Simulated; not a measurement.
## Geometry relaxation of C2H4AlCl (charge −1)

System: C2H4AlCl, charge −1, multiplicity 2.
Method: wB97X-V/def2-SVP, UKS.

The geometry comes from this level: PBE0-D4/def2-TZVP. Figures and captions count atoms from 1; the log counts them from 0 in places.

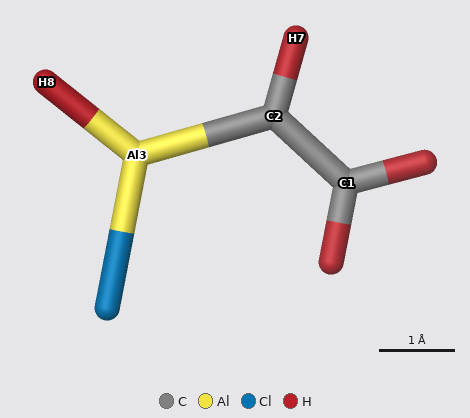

The starting structure (stick view, seen on its broad side; atoms are numbered from 1 in the order of the input). Sticks mark near contacts. Bond lengths as drawn: Al–C 1.93 Å, Al–Cl 2.10 Å, Al–H 1.58 Å, C–C 1.34 Å and C–H 1.09 Å.

**Input**
```yaml
crystal:
  periodic: [false, false, false]
  atoms:
    - {symbol: C, position_ang: [-0.360500, 1.303800, -0.310600]}
    - {symbol: C, position_ang: [0.455600, 0.478900, 0.350300]}
    - {symbol: Al, position_ang: [0.279600, -1.437300, 0.212700]}
    - {symbol: Cl, position_ang: [-1.264200, -2.156100, -1.022900]}
    - {symbol: H, position_ang: [-1.156200, 0.930300, -0.951000]}
    - {symbol: H, position_ang: [-0.276800, 2.387000, -0.246600]}
    - {symbol: H, position_ang: [1.226800, 0.936000, 0.970800]}
    - {symbol: H, position_ang: [1.187800, -2.499800, 0.941600]}
basis:
  gaussian:
    orbitals: def2-SVP
total_charge: -1
magnetization:
  spin_polarized: true
  initial_magnetization: 1
hamiltonian:
  xc: {name: wB97X-V}
relax: {}
```

Hardware: 1 thread of Arm Neoverse V1, 24 GiB of memory available, shared host.

Launch command:
```bash
dft run job.yaml --threads 1 --pin off --max-ram 3480MiB --events-out events.jsonl --progress --plain --runs-dir runs
```

**The program's output**
```
The last accepted step is kept in runs//last_step.txt (removed where the run ends without a failure and the disk answers)
Functional definition: wB97X-V
  name "wB97X-V"
  parameter omega = 0.3/bohr
  parameter cx = 0.167
  parameter cx1 = 0.603
  parameter cx2 = 1.194
  parameter css0 = 0.556
  parameter css1 = -0.257
  parameter cos0 = 1.219
  parameter cos1 = -1.850
  parameter b = 6.0
  parameter c = 0.01
  exchange = spin_sum(e_x_unif_sr(omega)*poly(b97_u_x, 1 - cx, cx1, cx2)) + cx*exact_x_sr(omega) + exact_x_lr(omega)
  correlation = spin_sum(e_c_pw_same_spin*poly(b97_u_same, css0, css1))
      + integral(e_c_pw_opposite_spin*poly(b97_u_opposite, cos0, cos1)) + vv10(b, c)
894 factors; integrals over basis functions are off by at most 4.0e-4 eV
293 factors; integrals over basis functions are off by at most 8.2e-7 eV
mean field evaluation 1: about -21245.6530 eV, gradient 1.9e1 eV
mean field evaluation 2: about -21246.4262 eV, gradient 1.8e1 eV
mean field evaluation 4: about -21248.2900 eV, gradient 1.1e0 eV
mean field evaluation 8: about -21248.3787 eV, gradient 1.4e-1 eV
mean field evaluation 16: about -21248.3800 eV, gradient 1.3e-3 eV
mean field -21248.37997121 eV, -780.8635612728 hartree, gradient 7.6e-5 eV, S^2 0.767067; 0 other end points of the search recorded, 0 dependent functions left out
the calculation of the forces begins
reference -21248.37997051 eV, -780.8635612471 hartree; 24, 23 occupied and 60, 61 virtual orbitals, 894 factors
relax step   1: F+E_penalty+E_count = -21248.37997121 eV  Δ(F+E_penalty+E_count) = +0.000e0 eV  max|allowed force component| = 1.731e0 eV/Å  Δτ_max = 0.0000 Å  (36 SCF iters, accepted)
these checks for a lower state are left out or cut short: starts, cluster_reference, orbital_swaps, neighbouring_geometries, increment
894 factors; integrals over basis functions are off by at most 4.3e-4 eV
293 factors; integrals over basis functions are off by at most 8.7e-7 eV
mean field -21248.52582703 eV, -780.8689213754 hartree, gradient 1.1e-5 eV, S^2 0.770852; 0 other end points of the search recorded, 0 dependent functions left out
[... from here on the field's lines of each further geometry are left out, up to the last ...]
relax step   2: F+E_penalty+E_count = -21248.52582703 eV  Δ(F+E_penalty+E_count) = -1.459e-1 eV  max|allowed force component| = 7.107e-1 eV/Å  Δτ_max = 0.0830 Å  (42 SCF iters, accepted)
relax step   3: F+E_penalty+E_count = -21248.54554472 eV  Δ(F+E_penalty+E_count) = -1.972e-2 eV  max|allowed force component| = 2.005e-1 eV/Å  Δτ_max = 0.0859 Å  (42 SCF iters, accepted)
relax step   4: F+E_penalty+E_count = -21248.55429136 eV  Δ(F+E_penalty+E_count) = -8.747e-3 eV  max|allowed force component| = 1.786e-1 eV/Å  Δτ_max = 0.0412 Å  (42 SCF iters, accepted)
relax step   5: F+E_penalty+E_count = -21248.60277870 eV  Δ(F+E_penalty+E_count) = -4.849e-2 eV  max|allowed force component| = 4.580e-1 eV/Å  Δτ_max = 0.1229 Å  (42 SCF iters, accepted)
relax step   6: F+E_penalty+E_count = -21248.80467829 eV  Δ(F+E_penalty+E_count) = -2.019e-1 eV  max|allowed force component| = 1.121e0 eV/Å  Δτ_max = 0.1949 Å  (41 SCF iters, accepted)
relax step   7: F+E_penalty+E_count = -21248.92337969 eV  Δ(F+E_penalty+E_count) = -1.187e-1 eV  max|allowed force component| = 5.178e-1 eV/Å  Δτ_max = 0.1900 Å  (40 SCF iters, accepted)
relax step   8: F+E_penalty+E_count = -21248.93604018 eV  Δ(F+E_penalty+E_count) = -1.266e-2 eV  max|allowed force component| = 7.861e-1 eV/Å  Δτ_max = 0.1977 Å  (41 SCF iters, accepted)
relax step   9: F+E_penalty+E_count = -21248.95440303 eV  Δ(F+E_penalty+E_count) = -1.836e-2 eV  max|allowed force component| = 6.368e-1 eV/Å  Δτ_max = 0.0663 Å  (37 SCF iters, accepted)
relax step  10: F+E_penalty+E_count = -21248.96928592 eV  Δ(F+E_penalty+E_count) = -1.488e-2 eV  max|allowed force component| = 2.076e-1 eV/Å  Δτ_max = 0.0841 Å  (39 SCF iters, accepted)
relax step  11: F+E_penalty+E_count = -21248.97457238 eV  Δ(F+E_penalty+E_count) = -5.286e-3 eV  max|allowed force component| = 1.161e-1 eV/Å  Δτ_max = 0.0571 Å  (38 SCF iters, accepted)
relax step  12: F+E_penalty+E_count = -21248.97826117 eV  Δ(F+E_penalty+E_count) = -3.689e-3 eV  max|allowed force component| = 7.357e-2 eV/Å  Δτ_max = 0.0742 Å  (37 SCF iters, accepted)
relax step  13: F+E_penalty+E_count = -21248.97630271 eV  Δ(F+E_penalty+E_count) = +1.958e-3 eV  max|allowed force component| = 2.051e-1 eV/Å  Δτ_max = 0.0203 Å  (35 SCF iters, rejected (line search))
relax step  14: F+E_penalty+E_count = -21248.97906180 eV  Δ(F+E_penalty+E_count) = -8.006e-4 eV  max|allowed force component| = 3.165e-2 eV/Å  Δτ_max = 0.0100 Å  (34 SCF iters, accepted)
relax step  15: F+E_penalty+E_count = -21248.97799257 eV  Δ(F+E_penalty+E_count) = +1.069e-3 eV  max|allowed force component| = 6.274e-2 eV/Å  Δτ_max = 0.0593 Å  (36 SCF iters, rejected (line search))
relax step  16: F+E_penalty+E_count = -21248.97981886 eV  Δ(F+E_penalty+E_count) = -7.571e-4 eV  max|allowed force component| = 2.320e-2 eV/Å  Δτ_max = 0.0284 Å  (40 SCF iters, accepted)
relax step  17: F+E_penalty+E_count = -21248.97989672 eV  Δ(F+E_penalty+E_count) = -7.785e-5 eV  max|allowed force component| = 2.567e-2 eV/Å  Δτ_max = 0.0260 Å  (40 SCF iters, accepted)
relax step  18: F+E_penalty+E_count = -21248.98002452 eV  Δ(F+E_penalty+E_count) = -1.278e-4 eV  max|allowed force component| = 1.726e-2 eV/Å  Δτ_max = 0.0123 Å  (35 SCF iters, accepted)
the calculation of the forces begins
reference -21248.98008833 eV, -780.8856151701 hartree; 24, 23 occupied and 60, 61 virtual orbitals, 894 factors
relax step  19: F+E_penalty+E_count = -21248.98008901 eV  Δ(F+E_penalty+E_count) = -6.449e-5 eV  max|allowed force component| = 4.049e-3 eV/Å  Δτ_max = 0.0053 Å  (31 SCF iters, accepted)
894 factors; integrals over basis functions are off by at most 4.6e-4 eV
293 factors; integrals over basis functions are off by at most 8.3e-7 eV
mean field evaluation 160: about -21248.9801 eV, gradient 2.1e-3 eV
```

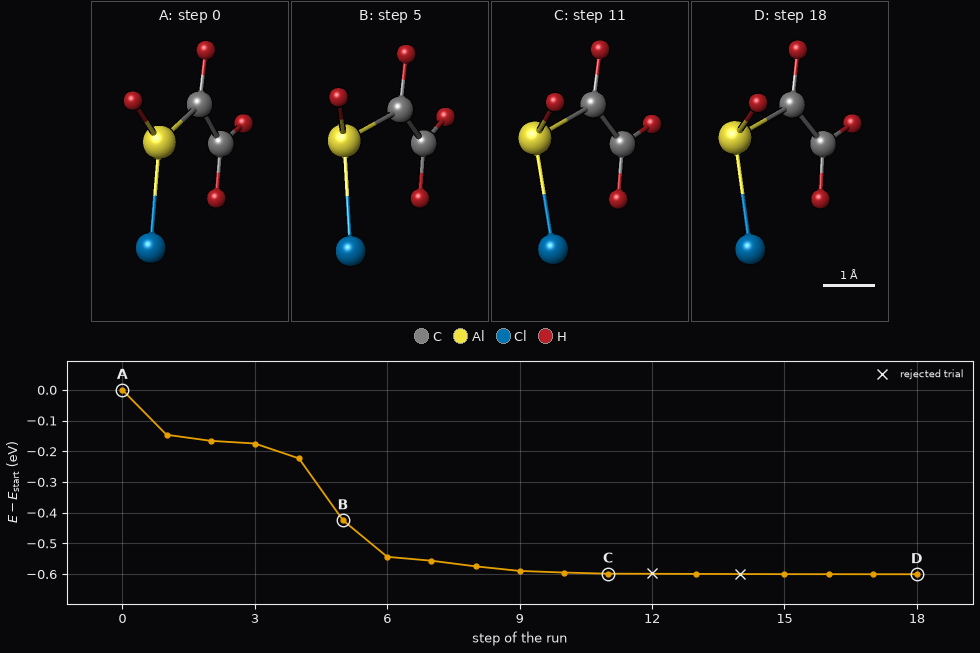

Frames of the relaxation (ball-and-stick view, seen at an oblique angle) above the curves, on which the letters mark them (the first geometry is step 0 here and step 1 in the log).

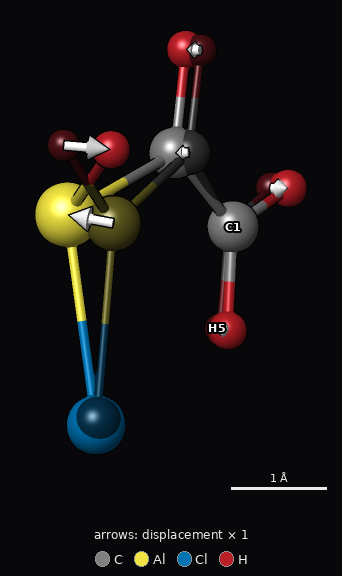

Start (faint) and end (solid) with the displacements as white arrows, at true length (ball-and-stick view, seen at an oblique angle). The two geometries are laid on each other by the best rigid fit. Over 18 geometry steps the energy falls by 0.600 eV. The largest force component goes from 1.7 to 0.004 eV/Å. The line search rejected the trial steps at points 12, 14 (counted from 0) and went back. The largest moves after the best rigid fit, 0.51 Å, are those of Al3 and H8. By element the largest moves are H 0.51 Å, Al 0.50 Å, C 0.15 Å, Cl 0.08 Å. Among the contacts that change: Al3–Cl4 2.104 → 2.237 Å, C2–Al3 1.929 → 2.007 Å, Al3–H8 1.576 → 1.635 Å, C2–H7 1.090 → 1.108 Å. Among the angles that change: C2–Al3–H8 125.7° → 111.2°, C2–Al3–Cl4 116.6° → 106.2°, Cl4–Al3–H8 117.6° → 109.7°. (Atoms are counted from 1 in the order of the input.)

```
mean field -21248.98008901 eV, -780.8856151952 hartree, gradient 2.0e-5 eV, S^2 0.753503; 1 other end points of the search recorded, 0 dependent functions left out
the calculation of the forces begins
reference -21248.98008833 eV, -780.8856151701 hartree; 24, 23 occupied and 60, 61 virtual orbitals, 894 factors
Total energy: -21248.98008833 eV, -780.8856151701 hartree
Atom 0 at    -0.310018     1.280406    -0.358284 Å, force     0.003390     0.001178     0.000816 eV/Å
Atom 1 at     0.353031     0.448349     0.466193 Å, force    -0.001492    -0.003883    -0.001051 eV/Å
Atom 2 at     0.034067    -1.524656     0.652058 Å, force    -0.001668     0.004049     0.001087 eV/Å
Atom 3 at    -1.316592    -2.101909    -1.034981 Å, force    -0.000178    -0.000426    -0.000501 eV/Å
Atom 4 at    -1.076846     0.895542    -1.047024 Å, force    -0.001226    -0.000740    -0.000369 eV/Å
Atom 5 at    -0.127968     2.368210    -0.399605 Å, force    -0.000756     0.000127     0.000424 eV/Å
Atom 6 at     1.102471     0.939056     1.117961 Å, force    -0.000076     0.001233     0.000153 eV/Å
Atom 7 at     1.433955    -2.362197     0.547982 Å, force     0.002005    -0.001538    -0.000559 eV/Å
Dipole moment:    -0.171289     0.470680    -0.264854 e Å
```

**Trajectory as extended XYZ (Å, eV, eV/Å), 13 of the 19 frames kept, from step=1 to step=19**
```
8
Properties=species:S:1:pos:R:3:forces:R:3 step=1 energy=-21248.37997
C    -0.3605    1.3038   -0.3106   -0.7779   1.2781  -0.6283
C     0.4556    0.4789    0.3503    0.5376  -1.7306   0.4343
Al    0.2796   -1.4373    0.2127    1.1214   0.6928   0.9025
Cl   -1.2642   -2.1561   -1.0229   -1.0741  -0.5417  -0.8615
H    -1.1562    0.9303   -0.9510   -0.3157  -0.1299  -0.2550
H    -0.2768    2.3870   -0.2466   -0.0056   0.5411  -0.0049
H     1.2268    0.9360    0.9708    0.3357   0.2193   0.2687
H     1.1878   -2.4998    0.9416    0.1786  -0.3291   0.1441
8
Properties=species:S:1:pos:R:3:forces:R:3 step=3 energy=-21248.54555
C    -0.3723    1.3787   -0.3227   -0.0139   0.0888   0.0118
C     0.4221    0.4601    0.3223   -0.0642  -0.2005  -0.0685
Al    0.3100   -1.4602    0.2404   -0.0074   0.1507   0.0189
Cl   -1.2765   -2.3160   -1.0356    0.0270  -0.0201   0.0162
H    -1.1961    1.0609   -0.9794    0.0382   0.0131   0.0187
H    -0.2386    2.4683   -0.2160    0.0170  -0.0593   0.0115
H     1.2137    0.8987    0.9588    0.0038  -0.0068   0.0001
H     1.2298   -2.5478    0.9765   -0.0006   0.0340  -0.0088
8
Properties=species:S:1:pos:R:3:forces:R:3 step=4 energy=-21248.55429
C    -0.3730    1.3856   -0.3211    0.0011   0.0445  -0.0151
C     0.4083    0.4477    0.3110    0.0022  -0.0583  -0.1296
Al    0.2834   -1.4606    0.2592   -0.1786   0.0249   0.1305
Cl   -1.2684   -2.3421   -1.0430    0.0674  -0.0307  -0.0034
H    -1.1991    1.0874   -0.9827    0.0074   0.0156   0.0088
H    -0.2194    2.4696   -0.2025    0.0040  -0.0003   0.0157
H     1.2098    0.8674    0.9454    0.0326   0.0384   0.0561
H     1.2506   -2.5123    0.9781    0.0640  -0.0341  -0.0630
8
Properties=species:S:1:pos:R:3:forces:R:3 step=5 energy=-21248.60278
C    -0.3648    1.4145   -0.3254    0.1422  -0.1937   0.1293
C     0.4033    0.4526    0.2925   -0.0487   0.3009  -0.3636
Al    0.2133   -1.4548    0.3170   -0.4472  -0.2898   0.4580
Cl   -1.2149   -2.4519   -1.0557    0.1198   0.1124  -0.0645
H    -1.2204    1.1415   -0.9617    0.0716   0.0237  -0.0149
H    -0.1861    2.4941   -0.1960   -0.0226  -0.0303   0.0271
H     1.2129    0.8589    0.9300   -0.0090  -0.0101   0.0015
H     1.2488   -2.5120    0.9436    0.1939   0.0868  -0.1728
8
Properties=species:S:1:pos:R:3:forces:R:3 step=7 energy=-21248.92338
C    -0.3432    1.3717   -0.3411    0.1453  -0.3480   0.3481
C     0.3851    0.4291    0.3073   -0.2599   0.5178  -0.0909
Al   -0.0220   -1.4967    0.6185    0.1696  -0.4113  -0.2098
Cl   -1.1270   -2.3433   -1.1393   -0.0447   0.1110   0.0767
H    -1.2269    1.0994   -0.9387    0.0369  -0.0127  -0.0135
H    -0.1429    2.4539   -0.2490    0.0815  -0.0555  -0.1613
H     1.2259    0.8455    0.8984    0.0006   0.0063   0.0125
H     1.3431   -2.4169    0.7883   -0.1293   0.1924   0.0383
8
Properties=species:S:1:pos:R:3:forces:R:3 step=9 energy=-21248.95440
C    -0.3370    1.2922   -0.3428   -0.0835   0.6368   0.2556
C     0.3556    0.4401    0.4329    0.1354  -0.2019  -0.2289
Al   -0.0138   -1.5261    0.6309    0.0182   0.0584   0.1226
Cl   -1.1812   -2.1336   -1.1702   -0.0230  -0.0246  -0.0208
H    -1.2215    0.9649   -0.9084    0.0628  -0.0525  -0.0935
H    -0.1129    2.3868   -0.3906   -0.0519  -0.4501  -0.0890
H     1.2181    0.8877    0.9620   -0.0457   0.0335   0.1105
H     1.3849   -2.3692    0.7306   -0.0122   0.0005  -0.0565
8
Properties=species:S:1:pos:R:3:forces:R:3 step=10 energy=-21248.96929
C    -0.3368    1.3140   -0.3362    0.0402   0.1124   0.0168
C     0.3712    0.4360    0.4025   -0.0462   0.1354  -0.0376
Al   -0.0031   -1.5188    0.6245    0.0557  -0.0535   0.0390
Cl   -1.2202   -2.1924   -1.1243    0.0005   0.0324   0.0067
H    -1.1754    0.9792   -0.9705    0.0794   0.0266   0.0619
H    -0.1267    2.4038   -0.3486   -0.0382  -0.2076  -0.0481
H     1.1911    0.8919    0.9963   -0.0726  -0.0433  -0.0062
H     1.3919   -2.3710    0.7006   -0.0188  -0.0025  -0.0325
8
Properties=species:S:1:pos:R:3:forces:R:3 step=11 energy=-21248.97457
C    -0.3354    1.2994   -0.3372    0.0117   0.0922  -0.0873
C     0.3715    0.4419    0.4230   -0.0324   0.0306   0.0546
Al    0.0072   -1.5192    0.6386    0.0506  -0.0074   0.0183
Cl   -1.2330   -2.1381   -1.1118   -0.0317  -0.0014  -0.0128
H    -1.1589    0.9432   -0.9789    0.0730   0.0161   0.0584
H    -0.1307    2.3868   -0.3799   -0.0301  -0.1161   0.0071
H     1.1747    0.9107    1.0280   -0.0374  -0.0201  -0.0253
H     1.3966   -2.3819    0.6626   -0.0037   0.0061  -0.0131
8
Properties=species:S:1:pos:R:3:forces:R:3 step=13 energy=-21248.97630 accepted=F
C    -0.3166    1.2876   -0.3472   -0.1710  -0.2051  -0.1488
C     0.3657    0.4457    0.4511    0.0664   0.1681   0.1060
Al    0.0268   -1.5248    0.6483    0.0230   0.0243   0.0083
Cl   -1.2812   -2.0916   -1.0730   -0.0179  -0.0151  -0.0064
H    -1.1088    0.8935   -1.0059    0.0602   0.0956  -0.0019
H    -0.1355    2.3740   -0.4043    0.0175   0.0071   0.0458
H     1.1270    0.9480    1.0821    0.0320  -0.0994   0.0048
H     1.4149   -2.3896    0.5932   -0.0102   0.0244  -0.0079
8
Properties=species:S:1:pos:R:3:forces:R:3 step=15 energy=-21248.97799 accepted=F
C    -0.3071    1.2787   -0.3603   -0.0384   0.0073   0.0263
C     0.3549    0.4488    0.4671   -0.0461   0.0096   0.0377
Al    0.0348   -1.5237    0.6495   -0.0218  -0.0047   0.0239
Cl   -1.3101   -2.0998   -1.0419   -0.0056   0.0009  -0.0039
H    -1.0940    0.8953   -1.0270    0.0570  -0.0080  -0.0605
H    -0.1153    2.3642   -0.4166   -0.0224   0.0041   0.0312
H     1.0961    0.9418    1.1261    0.0627  -0.0080  -0.0534
H     1.4327   -2.3626    0.5473    0.0146  -0.0011  -0.0014
8
Properties=species:S:1:pos:R:3:forces:R:3 step=16 energy=-21248.97982
C    -0.3158    1.2822   -0.3530    0.0155  -0.0185  -0.0232
C     0.3578    0.4471    0.4600   -0.0135   0.0139   0.0031
Al    0.0297   -1.5236    0.6496   -0.0046   0.0060   0.0031
Cl   -1.3034   -2.0995   -1.0526    0.0048  -0.0034   0.0065
H    -1.0909    0.8978   -1.0327   -0.0071   0.0078   0.0016
H    -0.1306    2.3692   -0.3990   -0.0021   0.0022   0.0086
H     1.1174    0.9359    1.1011    0.0039  -0.0023   0.0094
H     1.4278   -2.3662    0.5710    0.0030  -0.0057  -0.0091
8
Properties=species:S:1:pos:R:3:forces:R:3 step=17 energy=-21248.97990
C    -0.3104    1.2796   -0.3573   -0.0006  -0.0091   0.0016
C     0.3530    0.4479    0.4673   -0.0065   0.0095   0.0043
Al    0.0302   -1.5244    0.6568    0.0131   0.0090  -0.0257
Cl   -1.3099   -2.1007   -1.0383   -0.0171  -0.0021   0.0002
H    -1.0796    0.8942   -1.0431   -0.0024   0.0012  -0.0010
H    -0.1268    2.3670   -0.4019    0.0037   0.0020  -0.0002
H     1.1056    0.9391    1.1150   -0.0009  -0.0011   0.0046
H     1.4301   -2.3599    0.5458    0.0107  -0.0095   0.0162
8
Properties=species:S:1:pos:R:3:forces:R:3 step=19 energy=-21248.98009
C    -0.3100    1.2804   -0.3583    0.0034   0.0012   0.0008
C     0.3530    0.4483    0.4662   -0.0015  -0.0039  -0.0011
Al    0.0341   -1.5247    0.6521   -0.0017   0.0040   0.0011
Cl   -1.3166   -2.1019   -1.0350   -0.0002  -0.0004  -0.0005
H    -1.0768    0.8955   -1.0470   -0.0012  -0.0007  -0.0004
H    -0.1280    2.3682   -0.3996   -0.0008   0.0001   0.0004
H     1.1025    0.9391    1.1180   -0.0001   0.0012   0.0002
H     1.4340   -2.3622    0.5480    0.0020  -0.0015  -0.0006
```

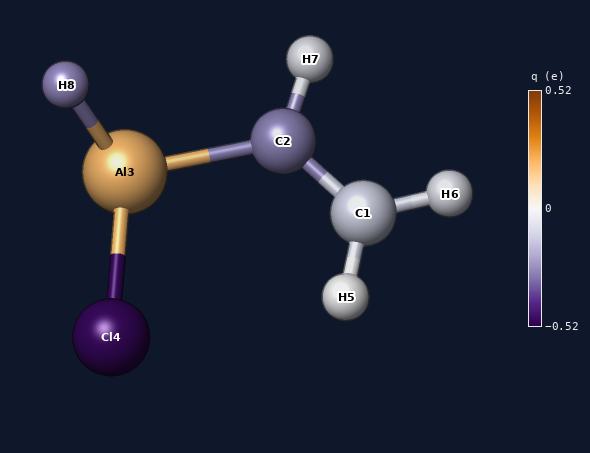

Mulliken charges, as the colour of each atom (ball-and-stick view, seen at a tilt; atoms are numbered from 1 in the order of the input). By element: C −0.27 to −0.10, Al +0.20, Cl −0.49 and H −0.28 to 0.00 e.

**Key numbers**

| quantity | value |
| --- | --- |
| outcome | converged |
| total energy | −780.885615 hartree |
| basis functions | 84 |
| largest force | 0.005 eV/Å |
| ⟨S²⟩ | 0.754 |
| SCF solution under orbital rotations | stable |
| wall time | 6 min |
| peak memory | 0.36 GiB |
